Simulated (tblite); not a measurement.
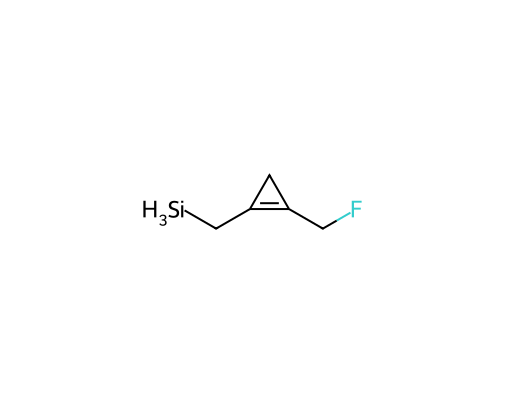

The picture comes from a calculation with tblite.

Question: Write the SMILES.

Answer: FCC1=C(C[SiH3])C1

Question: Give the formula, hydrogens included.

Answer: C5H9FSi.

Question: An optimisation with GFN2-xTB gave a structure of which point group?

Answer: C1. Other conformers may differ.

The GFN2-xTB harmonic vibrations run behind this (16 atoms in its input) took 0.84 s of wall time on one thread of Arm Neoverse N1, with a peak memory of 0.18 GiB. The host was shared, so the time is rough.
